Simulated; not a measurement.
# The perfect (9,0) SiC nanotube, part 4 of 4

What gap, if any, does the (9,0) SiC nanotube have, and how does it change under strain?

DFT PBE, plane waves, PAW; relaxation of a wire's period (the session's first sound run).

So far, band gap (eV): step 3 (the wire at its relaxed period) 1.53; step 4 (relaxing the atoms, period over the relaxed period 0.96, k-mesh …) 1.61; step 5 (relaxing the atoms, period over the relaxed period 0.98, k-mesh …) 1.58.

### 6. Strain along the wire, period over the relaxed period 1.02, k-mesh 1×1×11

Level of this step: DFT PBE, plane waves, PAW; relaxation at a fixed period.

The period is set to 1.02 times the relaxed one and the atoms relax within it: strain changes bond lengths and angles, which shifts the bands against each other. Against the first PBE run of this kind, the mesh along the wire has 11 points against 15.

The cell differs from the one that the last finished run ended in (c 5.242 → 5.456 Å).

File input.yaml:

```yaml
crystal:
  lattice:
    - [15.682, 0.0, 0.0]
    - [0.0, 15.547, 0.0]
    - [0.0, 0.0, 5.4560362638]
  atoms:
    - { symbol: Si, position: [0.782180524, 0.5, 0.999752742] }
    - { symbol: C, position: [0.229305866, 0.599369683, 0.333581742] }
    - { symbol: C, position: [0.229305866, 0.400630317, 0.333581742] }
    - { symbol: C, position: [0.355984608, 0.751586558, 0.333579851] }
    - { symbol: C, position: [0.355984608, 0.248413442, 0.333579851] }
    - { symbol: C, position: [0.550015587, 0.786094332, 0.333577415] }
    - { symbol: C, position: [0.550015587, 0.213905668, 0.333577415] }
    - { symbol: C, position: [0.72064852, 0.686735722, 0.333579804] }
    - { symbol: C, position: [0.72064852, 0.313264278, 0.333579804] }
    - { symbol: C, position: [0.788077293, 0.5, 0.333581866] }
    - { symbol: Si, position: [0.217819476, 0.5, 0.499752742] }
    - { symbol: Si, position: [0.283857344, 0.682919329, 0.499751059] }
    - { symbol: Si, position: [0.283857344, 0.317080671, 0.499751059] }
    - { symbol: Si, position: [0.451007866, 0.780237798, 0.4997546] }
    - { symbol: Si, position: [0.451007866, 0.219762202, 0.4997546] }
    - { symbol: Si, position: [0.641070887, 0.746442327, 0.499752055] }
    - { symbol: Si, position: [0.641070887, 0.253557673, 0.499752055] }
    - { symbol: Si, position: [0.76515274, 0.597333388, 0.499756169] }
    - { symbol: Si, position: [0.76515274, 0.402666612, 0.499756169] }
    - { symbol: C, position: [0.211922707, 0.5, 0.833581866] }
    - { symbol: C, position: [0.27935148, 0.686735722, 0.833579804] }
    - { symbol: C, position: [0.27935148, 0.313264278, 0.833579804] }
    - { symbol: C, position: [0.449984413, 0.786094332, 0.833577415] }
    - { symbol: C, position: [0.449984413, 0.213905668, 0.833577415] }
    - { symbol: C, position: [0.644015392, 0.751586558, 0.833579851] }
    - { symbol: C, position: [0.644015392, 0.248413442, 0.833579851] }
    - { symbol: C, position: [0.770694134, 0.599369683, 0.833581742] }
    - { symbol: C, position: [0.770694134, 0.400630317, 0.833581742] }
    - { symbol: Si, position: [0.23484726, 0.597333388, 0.999756169] }
    - { symbol: Si, position: [0.23484726, 0.402666612, 0.999756169] }
    - { symbol: Si, position: [0.358929113, 0.746442327, 0.999752055] }
    - { symbol: Si, position: [0.358929113, 0.253557673, 0.999752055] }
    - { symbol: Si, position: [0.548992134, 0.780237798, 0.9997546] }
    - { symbol: Si, position: [0.548992134, 0.219762202, 0.9997546] }
    - { symbol: Si, position: [0.716142656, 0.682919329, 0.999751059] }
    - { symbol: Si, position: [0.716142656, 0.317080671, 0.999751059] }
kpoints:
  mp_grid: { grid: [1, 1, 11] }
  band_path: { path: ["Γ", Z], npoints: 90 }
scf:
  occupations: { method: fermi_dirac, width: 0.05 }
hamiltonian:
  xc: pbe
relax:
  max_steps: 40
  f_tol: 0.02
output:
  stress: true
```

On the command line:

```sh
dft run input.yaml --threads 4 --pin off --max-ram 16384MiB --backend cpu --events-out ev --progress --plain --runs-dir out
```

Numbers of over 12 decimals in the logs are rounded to 6 here.

Log:

```text
[...]
Crystal: 36 atoms, lattice volume = 1330.226 Å³
Basis set: ecut = 420 eV, 25957 PW (Γ), exchange–correlation on 216×216×80 points (8 copies of the dense FFT grid, shifted against one another)
Bands: 108, of which v1, the nominal top of the filled ones, is band 72 counted from 1 (71 counted from 0)
Symmetry: 4 space group operations
[...]
- { symbol: C, position: [0.643068, 0.250113, 0.832217] }
    - { symbol: C, position: [0.768937, 0.598713, 0.832217] }
    - { symbol: C, position: [0.768937, 0.401287, 0.832217] }
[...]
- { symbol: Si, position: [0.548738, 0.778727, 1.001121] }
    - { symbol: Si, position: [0.548738, 0.221273, 1.001121] }
    - { symbol: Si, position: [0.715075, 0.681985, 1.001109] }
    - { symbol: Si, position: [0.715075, 0.318015, 1.001109] }
[key lines of the parts left out:]
SCF converged after 3 iterations
Free energy (F): -15947.723407 eV
Fermi energy:    -0.155928 eV
P = ⅓ Tr σ = -1.1690 GPa (-11.690 kbar)
```

Run time: 8.6 min. Hardware: 4 threads of Arm Neoverse V1, shared host; peak memory 7.9 GiB; 34 min of CPU time.

The steps of the relaxation:

```tsv
step	energy less that of the first step (eV)	largest force component (eV/Å)
1	0.0000	0.2997
2	-0.0467	0.1806
3	-0.0613	0.0059
4	-0.0613	0.0059
```

Forces are held to the 4 operations that the run works with; a distortion that breaks them can't arise in this run.

The atoms that moved most (Å):

```tsv
atom	dx	dy	dz	length
C6	-0.005	-0.030	-0.007	0.032
C7	-0.005	0.030	-0.007	0.032
C23	0.005	-0.030	-0.007	0.032
C24	0.005	0.030	-0.007	0.032
C4	0.015	-0.026	-0.007	0.031
C25	-0.015	-0.026	-0.007	0.031
C5	0.015	0.026	-0.007	0.031
C26	-0.015	0.026	-0.007	0.031
```

Final coordinates:

```cif
data_structure
_symmetry_space_group_name_H-M 'P 1'
_symmetry_Int_Tables_number 1
_cell_length_a 15.6820
_cell_length_b 15.5470
_cell_length_c 5.4560
_cell_angle_alpha 90.000
_cell_angle_beta 90.000
_cell_angle_gamma 90.000
_cell_volume 1330.23
loop_
_atom_site_label
_atom_site_type_symbol
_atom_site_fract_x
_atom_site_fract_y
_atom_site_fract_z
_atom_site_occupancy
Si1 Si 0.78074 0.50000 0.00113 1
C2 C 0.23106 0.59871 0.33222 1
C3 C 0.23106 0.40129 0.33222 1
C4 C 0.35693 0.74989 0.33222 1
C5 C 0.35693 0.25011 0.33222 1
C6 C 0.54968 0.78414 0.33221 1
C7 C 0.54968 0.21586 0.33221 1
C8 C 0.71921 0.68549 0.33222 1
C9 C 0.71921 0.31451 0.33222 1
C10 C 0.78621 0.50000 0.33222 1
Si11 Si 0.21926 0.50000 0.50113 1
Si12 Si 0.28493 0.68199 0.50111 1
Si13 Si 0.28493 0.31801 0.50111 1
Si14 Si 0.45126 0.77873 0.50112 1
Si15 Si 0.45126 0.22127 0.50112 1
Si16 Si 0.64036 0.74516 0.50111 1
Si17 Si 0.64036 0.25484 0.50111 1
Si18 Si 0.76382 0.59683 0.50112 1
Si19 Si 0.76382 0.40317 0.50112 1
C20 C 0.21379 0.50000 0.83222 1
C21 C 0.28079 0.68549 0.83222 1
C22 C 0.28079 0.31451 0.83222 1
C23 C 0.45032 0.78414 0.83221 1
C24 C 0.45032 0.21586 0.83221 1
C25 C 0.64307 0.74989 0.83222 1
C26 C 0.64307 0.25011 0.83222 1
C27 C 0.76894 0.59871 0.83222 1
C28 C 0.76894 0.40129 0.83222 1
Si29 Si 0.23618 0.59683 0.00112 1
Si30 Si 0.23618 0.40317 0.00112 1
Si31 Si 0.35964 0.74516 0.00111 1
Si32 Si 0.35964 0.25484 0.00111 1
Si33 Si 0.54874 0.77873 0.00112 1
Si34 Si 0.54874 0.22127 0.00112 1
Si35 Si 0.71507 0.68199 0.00111 1
Si36 Si 0.71507 0.31801 0.00111 1
```

The gap is 1.46 eV, against 1.53 eV under PBE at the relaxed period.

### 7. Strain along the wire, period over the relaxed period 1.04, k-mesh 1×1×11

The period is set to 1.04 times the relaxed one and the atoms relax within it: strain changes bond lengths and angles, which shifts the bands against each other. Against the first PBE run of this kind, the mesh along the wire has 11 points against 15.

The cell differs from the one that the last finished run ended in (c 5.456 → 5.563 Å).

input.yaml, as its differences from that of step 6:

```diff
@@ -4,3 +4,3 @@
     - [0.0, 15.547, 0.0]
-    - [0.0, 0.0, 5.4560362638]
+    - [0.0, 0.0, 5.563017367]
   atoms:
```

Log:

```text
[...]
Crystal: 36 atoms, lattice volume = 1356.308 Å³
Basis set: ecut = 420 eV, 26501 PW (Γ), exchange–correlation on 216×216×80 points (8 copies of the dense FFT grid, shifted against one another)
Bands: 108, of which v1, the nominal top of the filled ones, is band 72 counted from 1 (71 counted from 0)
Symmetry: 4 space group operations
[...]
- { symbol: C, position: [0.642184, 0.251637, 0.831257] }
    - { symbol: C, position: [0.767260, 0.598105, 0.831257] }
    - { symbol: C, position: [0.767260, 0.401895, 0.831257] }
[...]
- { symbol: Si, position: [0.548504, 0.777411, 1.002080] }
    - { symbol: Si, position: [0.548504, 0.222589, 1.002080] }
    - { symbol: Si, position: [0.714024, 0.681112, 1.002071] }
    - { symbol: Si, position: [0.714024, 0.318888, 1.002071] }
[key lines of the parts left out:]
SCF converged after 3 iterations
Free energy (F): -15946.880381 eV
Fermi energy:    -0.248364 eV
P = ⅓ Tr σ = -2.2510 GPa (-22.510 kbar)
```

Elapsed: 8.6 min, on 4 threads; peak memory 8 GiB; 34 min of CPU time.

Relaxation path:

```tsv
step	energy less that of the first step (eV)	largest force component (eV/Å)
1	0.0000	0.4725
2	-0.1520	0.2815
3	-0.1912	0.0190
4	-0.1912	0.0190
```

Forces are held to the 4 operations that the run works with; a distortion that breaks them can't arise in this run.

The atoms that moved most (Å):

```tsv
atom	dx	dy	dz	length
C24	0.010	0.057	-0.013	0.060
C7	-0.010	0.057	-0.013	0.060
C23	0.010	-0.057	-0.013	0.060
C6	-0.010	-0.057	-0.013	0.060
C5	0.029	0.050	-0.013	0.059
C4	0.029	-0.050	-0.013	0.059
C26	-0.029	0.050	-0.013	0.059
C25	-0.029	-0.050	-0.013	0.059
```

The relaxed structure:

```xyz
36
Lattice="15.6820 0.0000 0.0000 0.0000 15.5470 0.0000 0.0000 0.0000 5.5630" Properties=species:S:1:pos:R:3
Si   12.2221    7.7735    5.5746
C     3.6498    9.2987    1.8428
C     3.6498    6.2483    1.8428
C     5.6113   11.6348    1.8428
C     5.6113    3.9122    1.8428
C     8.6153   12.1642    1.8428
C     8.6153    3.3828    1.8428
C    11.2573   10.6397    1.8428
C    11.2573    4.9073    1.8428
C    12.3013    7.7735    1.8428
Si    3.4599    7.7735    2.7931
Si    4.4847   10.5892    2.7930
Si    4.4847    4.9578    2.7930
Si    7.0804   12.0864    2.7931
Si    7.0804    3.4606    2.7931
Si   10.0315   11.5668    2.7930
Si   10.0315    3.9802    2.7930
Si   11.9580    9.2717    2.7931
Si   11.9580    6.2753    2.7931
C     3.3807    7.7735    4.6243
C     4.4247   10.6397    4.6243
C     4.4247    4.9073    4.6243
C     7.0667   12.1642    4.6243
C     7.0667    3.3828    4.6243
C    10.0707   11.6348    4.6243
C    10.0707    3.9122    4.6243
C    12.0322    9.2987    4.6243
C    12.0322    6.2483    4.6243
Si    3.7240    9.2717    5.5746
Si    3.7240    6.2753    5.5746
Si    5.6505   11.5668    5.5746
Si    5.6505    3.9802    5.5746
Si    8.6016   12.0864    5.5746
Si    8.6016    3.4606    5.5746
Si   11.1973   10.5892    5.5745
Si   11.1973    4.9578    5.5745
```

Electronic bands along the path, in eV, zero at the Fermi level; v1 is the highest filled band, c1 the lowest empty one:

```tsv
point	v4	v3	v2	v1	c1	c2	c3	c4
Γ	-0.95	-0.94	-0.72	-0.72	0.67	1.02	1.03	1.52
Z	-1.34	-1.34	-1.34	-1.34	2.04	2.04	2.06	2.06
```

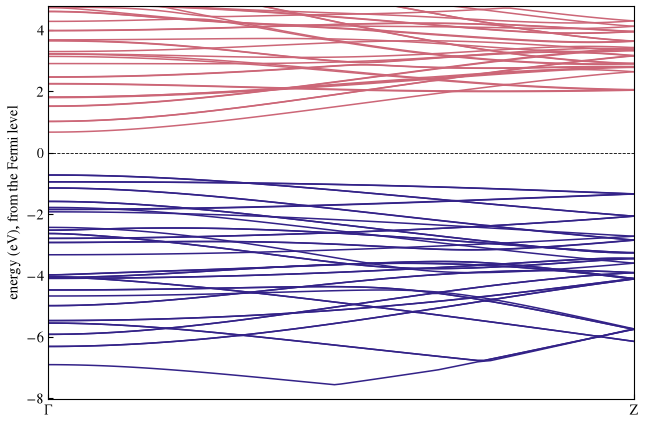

Electronic bands along the path; lines of filled and empty bands in two colours.

The gap is 1.40 eV, against 1.53 eV under PBE at the relaxed period.

### 8. Strain along the wire, period over the relaxed period 1.06, k-mesh 1×1×11

The period is set to 1.06 times the relaxed one and the atoms relax within it: strain changes bond lengths and angles, which shifts the bands against each other. Against the first PBE run of this kind, the mesh along the wire has 11 points against 15.

The cell differs from the one that the last finished run ended in (c 5.563 → 5.670 Å).

input.yaml, as its differences from that of step 7:

```diff
@@ -4,3 +4,3 @@
     - [0.0, 15.547, 0.0]
-    - [0.0, 0.0, 5.563017367]
+    - [0.0, 0.0, 5.6699984702]
   atoms:
```

Log:

```text
[...]
Crystal: 36 atoms, lattice volume = 1382.391 Å³
Basis set: ecut = 420 eV, 27073 PW (Γ), exchange–correlation on 216×216×80 points (8 copies of the dense FFT grid, shifted against one another)
Bands: 108, of which v1, the nominal top of the filled ones, is band 72 counted from 1 (71 counted from 0)
Symmetry: 4 space group operations
[...]
- { symbol: C, position: [0.641539, 0.252773, 0.830468] }
    - { symbol: C, position: [0.766079, 0.597660, 0.830473] }
    - { symbol: C, position: [0.766079, 0.402340, 0.830473] }
[...]
- { symbol: Si, position: [0.548324, 0.776377, 1.002867] }
    - { symbol: Si, position: [0.548324, 0.223623, 1.002867] }
    - { symbol: Si, position: [0.713196, 0.680396, 1.002856] }
    - { symbol: Si, position: [0.713196, 0.319604, 1.002856] }
[key lines of the parts left out:]
SCF converged after 6 iterations
Free energy (F): -15945.512444 eV
Fermi energy:    -0.342284 eV
P = ⅓ Tr σ = -3.3189 GPa (-33.189 kbar)
```

Elapsed: 8.7 min, on 4 threads; peak memory 8.2 GiB; 35 min of CPU time.

The gap is 1.33 eV, against 1.53 eV under PBE at the relaxed period.

### 9. The series together

Times are for 4 threads of Arm Neoverse V1, shared host. Results by setting:

```tsv
no.	period over the relaxed period	k-mesh	free energy less the lowest (eV)	pressure (GPa)	band gap (eV)	time	memory (GiB)
1	0.96	1×1×12	0.8767	2.390	1.606	8.7 min	7.4
2	0.98	1×1×12	7.36e-4	1.182	1.579	8.4 min	7.6
3	1.02	1×1×11	0	-1.169	1.464	8.6 min	7.9
4	1.04	1×1×11	0.8430	-2.251	1.396	8.6 min	8.0
5	1.06	1×1×11	2.211	-3.319	1.325	8.7 min	8.2
```

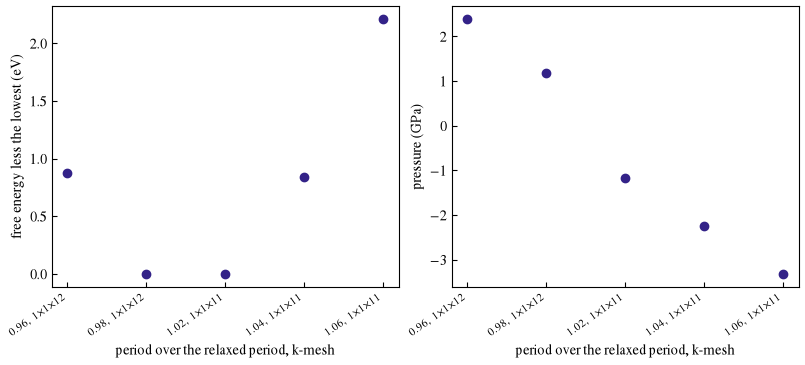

The series as plots.

### 10. Outcome

```
cell length, PBE           : 5.349 Å
gap, PBE                   : 1.53 eV
gap, period scaled by 0.96 : 1.61 eV
gap, period scaled by 0.98 : 1.58 eV
gap, period scaled by 1.02 : 1.46 eV
gap, period scaled by 1.04 : 1.40 eV
gap, period scaled by 1.06 : 1.33 eV
```

In words: Under PBE the cell's length is 5.35 Å, and a gap of 1.53 eV makes it a semiconductor. Strain matters: under PBE the gap goes from 1.53 eV to 1.61 eV at 0.96 times the period, 1.58 eV at 0.98 times the period, 1.46 eV at 1.02 times the period, 1.40 eV at 1.04 times the period and 1.33 eV at 1.06 times the period.

[Logs are printed without paths, hosts, clocks, repeated set-up lines and the standing remarks that a program may print on its own settings, such as how far it seeks lower states.]

[Hosts, paths, dates, database ids (printed as entryN), source tags and the programs' standing remarks are cut or masked in the printed files.]
